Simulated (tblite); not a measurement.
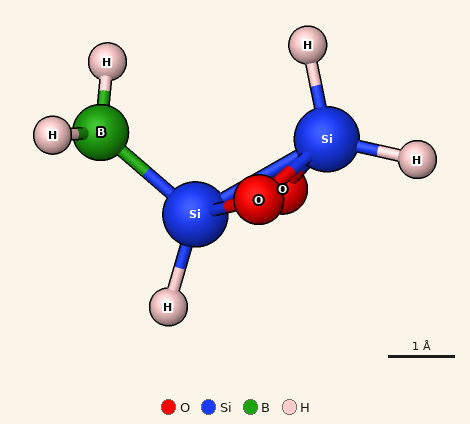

The starting structure (ball-and-stick view, seen on its broad side). Bond lengths as drawn: B–H 1.20 Å, B–Si 1.91 Å, H–Si 1.44 to 1.50 Å, O–Si 1.70 to 1.71 Å and Si–Si 2.35 Å.

## BSi2H5O2: geometry relaxation (part 1 of 2)

System: BSi2H5O2.
Method: GFN2-xTB geometry optimisation, gas phase (tblite 0.8.0).

Input file
```
{"job": {"kind": "relax", "xc": "GFN2-xTB", "basis": "xTB"}, "charge": 0, "multiplicity": 1}
O      0.797230     0.254871     1.165656
Si     1.197936     1.100897    -0.268454
O      1.051672    -0.360623    -1.145283
Si     0.118251    -0.939667     0.153001
B     -1.775070    -0.688560     0.015125
H      2.529861     1.654006    -0.181224
H      0.182053     2.078055    -0.680547
H      0.528303    -2.351357     0.445498
H     -2.386058    -0.718603     1.043531
H     -2.255702     0.004734    -0.838209
```

The first line tells a small driver script what to run in tblite; the rest is the geometry in Å.

Hardware: 1 CPU thread, shared host.

Launch command:
```bash
OMP_NUM_THREADS=1 python <driver script> task.json out
```

The program's output
```
step      E/eV     max force
  0    -421.35811    1.948
  1    -421.53264    1.155
  2    -421.64395    0.831
  3    -421.67875    0.679
  4    -421.73716    0.449
  5    -421.75238    0.447
  6    -421.77594    0.463
  7    -421.78761    0.423
  8    -421.81671    0.417
  9    -421.85024    0.554
 10    -421.88268    0.447
 11    -421.89790    0.254
 12    -421.90406    0.270
 13    -421.90850    0.236
 14    -421.91327    0.265
 15    -421.91806    0.304
 16    -421.92339    0.285
 17    -421.92923    0.247
 18    -421.93537    0.219
 19    -421.93934    0.176
 20    -421.94088    0.101
 21    -421.94222    0.122
 22    -421.94466    0.154
 23    -421.94815    0.185
 24    -421.95197    0.186
 25    -421.95475    0.207
 26    -421.95711    0.203
 27    -421.96041    0.185
 28    -421.96546    0.281
 29    -421.97171    0.297
 30    -421.97746    0.255
 31    -421.98273    0.187
 32    -421.98702    0.201
 33    -421.99071    0.172
 34    -421.99401    0.139
 35    -421.99598    0.102
 36    -421.99717    0.088
 37    -421.99820    0.126
 38    -421.99914    0.126
 39    -422.00004    0.081
 40    -422.00082    0.064
 41    -422.00116    0.056
 42    -422.00142    0.040
 43    -422.00161    0.037
 44    -422.00176    0.034
 45    -422.00186    0.037
 46    -422.00193    0.026
 47    -422.00200    0.025
 48    -422.00207    0.031
 49    -422.00217    0.043
 50    -422.00229    0.041
 51    -422.00240    0.025
 52    -422.00249    0.030
 53    -422.00259    0.039
 54    -422.00276    0.048
 55    -422.00298    0.059
 56    -422.00320    0.048
 57    -422.00333    0.025
 58    -422.00341    0.024
 59    -422.00350    0.027
 60    -422.00361    0.026
 61    -422.00369    0.019
 62    -422.00374    0.015
 63    -422.00377    0.017
 64    -422.00383    0.020
 65    -422.00396    0.032
 66    -422.00419    0.039
 67    -422.00445    0.037
 68    -422.00460    0.024
 69    -422.00467    0.021
 70    -422.00472    0.022
 71    -422.00484    0.032
 72    -422.00508    0.043
 73    -422.00560    0.070
 74    -422.00618    0.070
 75    -422.00661    0.055
 76    -422.00699    0.044
 77    -422.00738    0.058
 78    -422.00804    0.086
 79    -422.00546    0.340
 80    -422.00892    0.056
 81    -422.00948    0.041
 82    -422.00805    0.298
 83    -422.01027    0.025
 84    -422.01067    0.016
 85    -422.00772    0.324
 86    -422.01099    0.014
 87    -422.01118    0.013
 88    -422.01115    0.120
 89    -422.01146    0.021
 90    -422.01153    0.026
 91    -422.01161    0.039
 92    -422.01165    0.027
 93    -422.01173    0.017
 94    -422.01179    0.018
 95    -422.01191    0.026
 96    -422.01207    0.018
 97    -422.01212    0.029
 98    -422.01215    0.040
 99    -422.01220    0.019
100    -422.01223    0.012
101    -422.01227    0.014
102    -422.01229    0.013
103    -422.01231    0.011
104    -422.01233    0.006
```

Trajectory as extended XYZ (Å, eV, eV/Å), 27 frames, from step=0 to step=104
```
10
Properties=species:S:1:pos:R:3:forces:R:3 step=0 energy=-421.35811
O     0.7972    0.2549    1.1657   -0.4380   0.2290  -1.6620
Si    1.1979    1.1009   -0.2685    0.5780  -0.3640   0.0110
O     1.0517   -0.3606   -1.1453   -0.4460   1.3450   1.1190
Si    0.1183   -0.9397    0.1530    0.4260  -1.8770   0.2970
B    -1.7751   -0.6886    0.0151   -0.7930   1.5380   0.4690
H     2.5299    1.6540   -0.1812    0.0120  -0.2470   0.0020
H     0.1821    2.0781   -0.6805    0.1360  -0.2990   0.1330
H     0.5283   -2.3514    0.4455    0.3300   0.7140  -0.0200
H    -2.3861   -0.7186    1.0435    0.0900  -0.3290  -0.6480
H    -2.2557    0.0047   -0.8382    0.1040  -0.7100   0.2990
10
Properties=species:S:1:pos:R:3:forces:R:3 step=4 energy=-421.73716
O     0.7276    0.2593    1.0794   -0.1480   0.2400   0.3490
Si    1.2292    1.1070   -0.2707   -0.0050  -0.3770   0.0910
O     1.0008   -0.2978   -1.1118   -0.0840  -0.0720  -0.4020
Si    0.1067   -1.0062    0.1523    0.2170  -0.0660  -0.1110
B    -1.7681   -0.5717    0.0660   -0.3010  -0.0030   0.0170
H     2.5622    1.6290   -0.1773    0.2100  -0.1660   0.0520
H     0.2034    2.0467   -0.6634   -0.0760   0.1970  -0.0180
H     0.6096   -2.3428    0.4601    0.3480   0.2510  -0.0040
H    -2.4144   -0.7513    1.0188   -0.1440   0.0050   0.0220
H    -2.2686   -0.0386   -0.8443   -0.0170  -0.0080   0.0040
10
Properties=species:S:1:pos:R:3:forces:R:3 step=8 energy=-421.81671
O     0.6654    0.2925    1.0897    0.0610  -0.2260  -0.3450
Si    1.2359    1.0759   -0.2586   -0.0600   0.3760  -0.1320
O     0.9545   -0.2948   -1.1614   -0.0380   0.0650   0.4050
Si    0.1079   -1.0136    0.1279   -0.3400   0.1620   0.0640
B    -1.7972   -0.5547    0.0871    0.1440  -0.3720  -0.0990
H     2.6048    1.5558   -0.1635   -0.1830  -0.3230   0.0100
H     0.2239    2.0622   -0.6513    0.2580  -0.0450   0.0440
H     0.7448   -2.2814    0.4670    0.1860   0.2310  -0.0200
H    -2.4682   -0.7589    1.0202   -0.0200   0.0680   0.0020
H    -2.2833   -0.0493   -0.8480   -0.0090   0.0640   0.0720
10
Properties=species:S:1:pos:R:3:forces:R:3 step=12 energy=-421.90406
O     0.6059    0.3057    1.0612   -0.0920  -0.0520   0.0730
Si    1.2280    1.0731   -0.2634   -0.0440  -0.0270  -0.0470
O     0.8950   -0.2773   -1.1657   -0.0430   0.0780  -0.0780
Si    0.0728   -1.0110    0.1180    0.0220   0.0530   0.1280
B    -1.8407   -0.6257    0.0828    0.0440   0.0370  -0.0050
H     2.6257    1.3896   -0.1421    0.0940  -0.1120   0.0120
H     0.2898    2.1018   -0.6364   -0.0180   0.2530  -0.0920
H     0.9415   -2.1240    0.4636   -0.0690  -0.0710   0.0380
H    -2.5320   -0.7503    1.0195    0.1080  -0.1010  -0.0380
H    -2.2975   -0.0483   -0.8283   -0.0020  -0.0590   0.0100
10
Properties=species:S:1:pos:R:3:forces:R:3 step=16 energy=-421.92339
O     0.5814    0.3072    1.0652    0.0830   0.2560  -0.0910
Si    1.2153    1.0821   -0.2768   -0.0010   0.0990   0.0620
O     0.8708   -0.2545   -1.1737   -0.0870  -0.0310   0.0630
Si    0.0723   -1.0046    0.1419    0.0560   0.0080  -0.1380
B    -1.8346   -0.6337    0.0792    0.0090  -0.0360   0.0090
H     2.6380    1.3280   -0.1354   -0.1650  -0.0780   0.0110
H     0.3107    2.1624   -0.6517    0.1830  -0.0600   0.0600
H     0.9517   -2.1147    0.4717   -0.0620  -0.0530   0.0150
H    -2.5159   -0.7769    1.0139   -0.0070  -0.0930   0.0680
H    -2.3012   -0.0616   -0.8253   -0.0090  -0.0120  -0.0580
10
Properties=species:S:1:pos:R:3:forces:R:3 step=20 energy=-421.94088
O     0.5626    0.3548    1.0562   -0.0390  -0.0430  -0.0030
Si    1.2028    1.1023   -0.2793    0.0580  -0.0140  -0.0010
O     0.8270   -0.2343   -1.1776    0.0440   0.0220  -0.0250
Si    0.0790   -0.9924    0.1407   -0.0700   0.0580  -0.0310
B    -1.8335   -0.6527    0.0785   -0.0190  -0.0270   0.0360
H     2.6292    1.2391   -0.1252    0.0710   0.0450  -0.0190
H     0.3689    2.2239   -0.6579    0.0520   0.0110  -0.0060
H     0.9628   -2.1012    0.4835   -0.0750   0.0670   0.0080
H    -2.5039   -0.8239    1.0184   -0.0270  -0.0540  -0.0020
H    -2.3065   -0.0818   -0.8282    0.0050  -0.0650   0.0420
10
Properties=species:S:1:pos:R:3:forces:R:3 step=24 energy=-421.95197
O     0.5366    0.3812    1.0414    0.0520   0.0890   0.0490
Si    1.2219    1.1144   -0.2789    0.0290  -0.0680  -0.0020
O     0.8131   -0.2091   -1.1881    0.0540   0.0390  -0.0660
Si    0.0583   -0.9603    0.1227    0.1260  -0.1070   0.0850
B    -1.8460   -0.6817    0.0940   -0.1360  -0.0090  -0.0390
H     2.6512    1.1937   -0.1260    0.1100   0.0460   0.0080
H     0.4437    2.2694   -0.6621   -0.0050   0.0420  -0.0210
H     0.9352   -2.0610    0.4956   -0.0030  -0.0050  -0.0120
H    -2.5114   -0.8880    1.0259   -0.0620  -0.0590   0.0440
H    -2.3141   -0.1249   -0.8153   -0.1650   0.0320  -0.0460
10
Properties=species:S:1:pos:R:3:forces:R:3 step=28 energy=-421.96546
O     0.5317    0.4164    1.0323    0.0980  -0.0670  -0.0570
Si    1.2621    1.1195   -0.2807    0.0540   0.1420  -0.0580
O     0.8214   -0.1853   -1.2016   -0.0500  -0.1000   0.1940
Si    0.0479   -0.9315    0.1173   -0.1880   0.2090   0.0040
B    -1.8843   -0.7094    0.1020    0.0920   0.0120  -0.0380
H     2.7012    1.1866   -0.1284   -0.0800  -0.0140   0.0130
H     0.5177    2.3033   -0.6676    0.0560  -0.0560   0.0050
H     0.9033   -2.0365    0.5055    0.0950  -0.0780  -0.0050
H    -2.5387   -0.9664    1.0398    0.0590  -0.0030  -0.1530
H    -2.3737   -0.1630   -0.8095   -0.1380  -0.0450   0.0940
10
Properties=species:S:1:pos:R:3:forces:R:3 step=32 energy=-421.98702
O     0.5561    0.4743    1.0171    0.0390   0.0660   0.1250
Si    1.3211    1.1515   -0.2987   -0.0520  -0.1540   0.0480
O     0.8215   -0.1561   -1.1859   -0.0100   0.0050  -0.1070
Si    0.0139   -0.8580    0.1313    0.0920  -0.0340   0.0520
B    -1.9260   -0.7547    0.0972    0.0280   0.1130   0.0220
H     2.7571    1.1537   -0.1269   -0.0190  -0.0160   0.0030
H     0.6511    2.3758   -0.6869   -0.0060  -0.0590  -0.0150
H     0.8398   -2.0119    0.5170   -0.0700   0.1770  -0.0620
H    -2.5469   -1.1044    1.0250    0.0330  -0.0410  -0.0860
H    -2.4992   -0.2364   -0.7800   -0.0350  -0.0580   0.0210
10
Properties=species:S:1:pos:R:3:forces:R:3 step=36 energy=-421.99717
O     0.5626    0.5186    1.0214    0.0240  -0.0280   0.0030
Si    1.3497    1.1509   -0.3011    0.0550   0.0340  -0.0130
O     0.8048   -0.1354   -1.1928   -0.0160   0.0570   0.0300
Si   -0.0043   -0.8072    0.1389   -0.0490   0.0640   0.0230
B    -1.9446   -0.7612    0.1048   -0.0340  -0.0050  -0.0140
H     2.7852    1.1077   -0.1234   -0.0330  -0.0370  -0.0030
H     0.7401    2.4039   -0.6966   -0.0320  -0.0750  -0.0160
H     0.8193   -1.9525    0.5162    0.0160  -0.0030   0.0080
H    -2.5513   -1.1969    1.0007    0.0390  -0.0500   0.0540
H    -2.5732   -0.2943   -0.7590    0.0300   0.0420  -0.0720
10
Properties=species:S:1:pos:R:3:forces:R:3 step=40 energy=-422.00082
O     0.5692    0.5303    1.0271    0.0220   0.0330  -0.0040
Si    1.3583    1.1548   -0.3029   -0.0080  -0.0070   0.0240
O     0.7893   -0.1169   -1.1917   -0.0370  -0.0060   0.0020
Si   -0.0148   -0.7835    0.1488   -0.0020  -0.0110  -0.0120
B    -1.9544   -0.7658    0.1028   -0.0170  -0.0090   0.0200
H     2.7868    1.0724   -0.1206    0.0640  -0.0020   0.0030
H     0.7571    2.4056   -0.7054   -0.0360  -0.0010  -0.0090
H     0.8176   -1.9286    0.5162   -0.0210   0.0050   0.0020
H    -2.5391   -1.2327    1.0016    0.0090   0.0050  -0.0520
H    -2.5817   -0.3018   -0.7668    0.0250  -0.0070   0.0250
10
Properties=species:S:1:pos:R:3:forces:R:3 step=44 energy=-422.00176
O     0.5791    0.5409    1.0293    0.0040  -0.0060   0.0070
Si    1.3695    1.1571   -0.3011    0.0080   0.0060  -0.0080
O     0.7827   -0.1096   -1.1898   -0.0030   0.0040   0.0060
Si   -0.0214   -0.7685    0.1511    0.0110   0.0080   0.0050
B    -1.9596   -0.7667    0.1054    0.0230  -0.0090  -0.0120
H     2.8008    1.0690   -0.1216   -0.0020  -0.0060  -0.0110
H     0.7655    2.4049   -0.7113   -0.0100   0.0000  -0.0010
H     0.7981   -1.9226    0.5174    0.0010   0.0010   0.0080
H    -2.5346   -1.2582    0.9935   -0.0330  -0.0110   0.0030
H    -2.5916   -0.3126   -0.7640    0.0020   0.0150   0.0030
10
Properties=species:S:1:pos:R:3:forces:R:3 step=48 energy=-422.00207
O     0.5829    0.5344    1.0322    0.0080   0.0020  -0.0020
Si    1.3665    1.1560   -0.3006   -0.0100  -0.0020   0.0010
O     0.7828   -0.1129   -1.1882    0.0100   0.0030  -0.0050
Si   -0.0167   -0.7746    0.1531    0.0010  -0.0040   0.0080
B    -1.9547   -0.7657    0.1028   -0.0220   0.0070   0.0210
H     2.7987    1.0741   -0.1243   -0.0080   0.0010  -0.0130
H     0.7466    2.3965   -0.7105    0.0060   0.0040   0.0030
H     0.8043   -1.9274    0.5178    0.0040  -0.0050   0.0100
H    -2.5404   -1.2462    0.9921   -0.0020  -0.0080  -0.0260
H    -2.5814   -0.3005   -0.7654    0.0140   0.0020   0.0040
```

The GFN2-xTB geometry optimisation behind this (10 atoms in its input) took 1.7 s on one thread of Intel Xeon Platinum 8488C. The machine was shared, so the time is rough.
